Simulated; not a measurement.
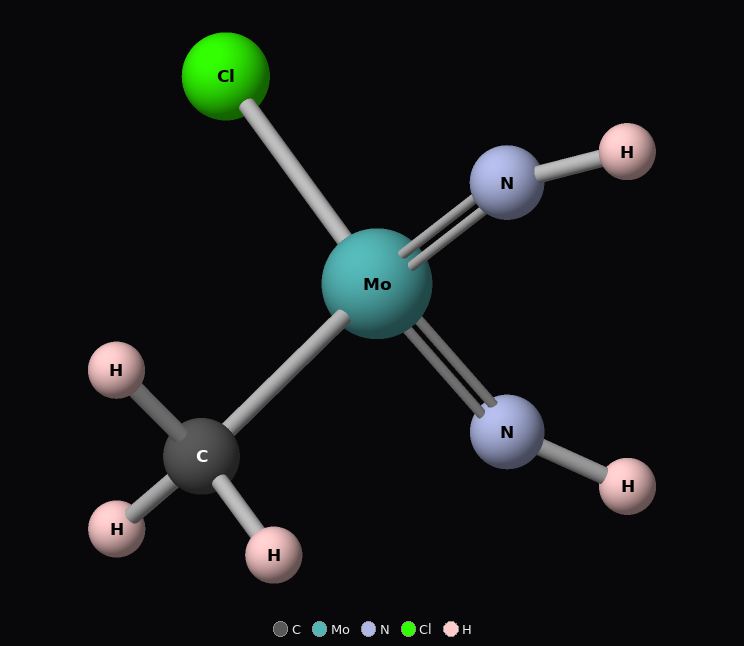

The species is neutral and a spin singlet. Harmonic vibrations computed with RKS PBE0-D4/def2-TZVP, core potentials on Mo at a stationary point of the same level.

### Is this a minimum or a saddle point?

A minimum: no imaginary frequency, and the lowest mode lies at 128 cm⁻¹.

### List the wavenumbers.

24 modes: 128, 149, 180, 211, 223, 291, 389, 412, 544, 598, 619, 680, 748, 753, 1004, 1040, 1199, 1413, 1430, 3037, 3129, 3160, 3605, 3608 cm⁻¹.

Timing: the PBE0-D4/def2-TZVP vibrational analysis behind this (10 atoms in its input) took 87 s of wall time on 4 threads of Intel Xeon 6975P-C. The host was shared, so the time is rough. The program was a development build.
